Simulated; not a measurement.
# Li2CdNiC6N6: what a guessed cell relaxes into

Where does this trial cell of Li2CdNiC6N6 go when cell and atoms are let free?

Program: an electronic-structure code. Level of theory: DFT PBE, scalar-relativistic, plane waves, PAW. These are calculated values, not measurements.

## Step 1: Starting point

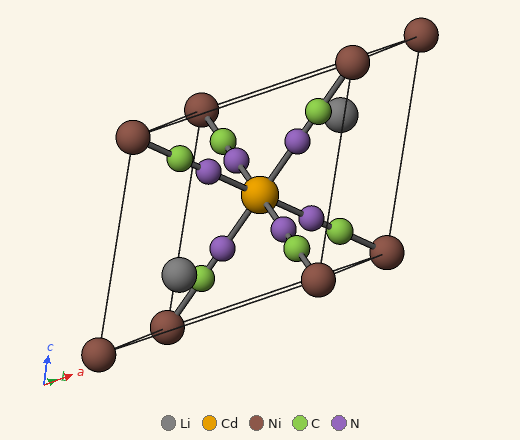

The starting structure, seen slightly off an axis (lithium grey, cadmium amber, nickel brown, carbon green, nitrogen purple). Atoms on the faces are drawn again on the opposite ones.

Structure file:

```
CELL_PARAMETERS angstrom
0.00000 5.18450 5.18450
5.18450 0.00000 5.18450
5.18450 5.18450 0.00000
ATOMIC_POSITIONS crystal
Li 0.25000 0.25000 0.25000
Li 0.75000 0.75000 0.75000
Cd 0.50000 0.50000 0.50000
Ni 0.00000 0.00000 0.00000
C 0.81512 0.18488 0.18488
C 0.18488 0.81512 0.18488
C 0.18488 0.18488 0.81512
C 0.18488 0.81512 0.81512
C 0.81512 0.18488 0.81512
C 0.81512 0.81512 0.18488
N 0.70229 0.29771 0.29771
N 0.29771 0.70229 0.29771
N 0.29771 0.29771 0.70229
N 0.29771 0.70229 0.70229
N 0.70229 0.29771 0.70229
N 0.70229 0.70229 0.29771
```

A structure generator made this guess: cyanide-bridged rock-salt net of two metals, 2 guest cations a cell (Fm-3m, No. 225). Its size is a rough estimate.

## Step 2: The guess as it stands, on a coarse mesh

File input.yaml:

```yaml
crystal:
  lattice:
    - [0.0, 5.1845, 5.1845]
    - [5.1845, 0.0, 5.1845]
    - [5.1845, 5.1845, 0.0]
  atoms:
    - { symbol: Li, position: [0.25, 0.25, 0.25] }
    - { symbol: Li, position: [0.75, 0.75, 0.75] }
    - { symbol: Cd, position: [0.5, 0.5, 0.5] }
    - { symbol: Ni, position: [0.0, 0.0, 0.0], spin: 2.0 }
    - { symbol: C, position: [0.815122, 0.184878, 0.184878] }
    - { symbol: C, position: [0.184878, 0.815122, 0.184878] }
    - { symbol: C, position: [0.184878, 0.184878, 0.815122] }
    - { symbol: C, position: [0.184878, 0.815122, 0.815122] }
    - { symbol: C, position: [0.815122, 0.184878, 0.815122] }
    - { symbol: C, position: [0.815122, 0.815122, 0.184878] }
    - { symbol: "N", position: [0.70228566, 0.29771434, 0.29771434] }
    - { symbol: "N", position: [0.29771434, 0.70228566, 0.29771434] }
    - { symbol: "N", position: [0.29771434, 0.29771434, 0.70228566] }
    - { symbol: "N", position: [0.29771434, 0.70228566, 0.70228566] }
    - { symbol: "N", position: [0.70228566, 0.29771434, 0.70228566] }
    - { symbol: "N", position: [0.70228566, 0.70228566, 0.29771434] }
basis:
  ecutwfc: 420
kpoints:
  mp_grid: { grid: [4, 4, 4] }
hamiltonian:
  xc: pbe
scf:
  occupations: { method: gaussian, width: 0.1 }
  lower_state_search: "off"
output:
  forces: true
  stress: true
  eigenvalues: true
  populations: true
magnetization:
  spin_polarized: true
```

Run with:

```console
dft run input.yaml --threads 1 --pin off --max-ram 2560MiB --backend cpu --events-out ev --progress --plain --runs-dir out
```

Output, shortened:

```text
[...]
SCF converged after 16 iterations
an eigenvalue changed by more than its tolerance at an iteration that met the thresholds in force, so the SCF went on 1 time: the last check found none over its tolerance
Magnetization: 1.9730 μB (49.9865 up, 48.0135 down)
Absolute magnetization: 2.3259 μB (∫|ρ↑−ρ↓|, with the PAW one-centre terms)
Spin contamination: 0.0142 ħ² per cell (⟨S²⟩ above its minimum at these occupations)
[...]
Free energy (F): -18304.762209 eV
[...]
E sigma→0 (E₀):  -18304.760315 eV
Entropy (-TS):   -0.003789 eV (-0.237 meV/atom)
Fermi energy:    4.583178 eV
[...]
--- Forces (eV/Å), atoms counted from 1 ---
  atom   1  Li     0.00000000     0.00000000     0.00000000
[...]
       -0.000000       0.000000      10.926023
  P = ⅓ Tr σ = 10.9260 GPa (109.260 kbar)
--- Band table (eV; the first three rows and the last of 16) ---
[...]
--- Löwdin populations: 16 sites ---
  site symbol       q [e]    m [muB]
     0     Li      2.1080    -0.0007
     1     Li      2.1080    -0.0007
     2     Cd     18.4543     0.0129
     3     Ni     17.0255     1.0041
     4      C      4.1769     0.1731
     5      C      4.1769     0.1731
     6      C      4.1769     0.1731
     7      C      4.1769     0.1731
     8      C      4.1769     0.1731
     9      C      4.1769     0.1731
    10      N      5.4123    -0.0263
    11      N      5.4123    -0.0263
    12      N      5.4123    -0.0263
    13      N      5.4123    -0.0263
    14      N      5.4123    -0.0263
    15      N      5.4123    -0.0263
  spilling = 0.007850 (of n_electrons = 98.000000)
```

Wall time 33 s (1 thread of Intel Xeon Platinum 8259CL at 2.50GHz (Skylake/Cascade Lake), shared host); peak memory 0.81 GiB.

Per atom:

| atom | moment in the atom's sphere (μB) | Löwdin electrons |
| --- | --- | --- |
| Li1 | 0.00 | 2.11 |
| Li2 | 0.00 | 2.11 |
| Cd3 | 0.00 | 18.45 |
| Ni4 | 1.21 | 17.03 |
| C5 | 0.04 | 4.18 |
| C6 | 0.04 | 4.18 |
| C7 | 0.04 | 4.18 |
| C8 | 0.04 | 4.18 |
| C9 | 0.04 | 4.18 |
| C10 | 0.04 | 4.18 |
| N11 | 0.00 | 5.41 |
| N12 | 0.00 | 5.41 |
| N13 | 0.00 | 5.41 |
| N14 | 0.00 | 5.41 |
| N15 | 0.00 | 5.41 |
| N16 | 0.00 | 5.41 |

The Löwdin counts miss 0.77 of the 98 electrons, which the atomic orbitals do not span, so they are no charges.

From the probe: pressure 10.9 GPa, largest force 2.11 eV/Å, gap on this mesh none (metal). A guess like this is first relaxed loosely on the coarse mesh.

[end of part 1 of 3]
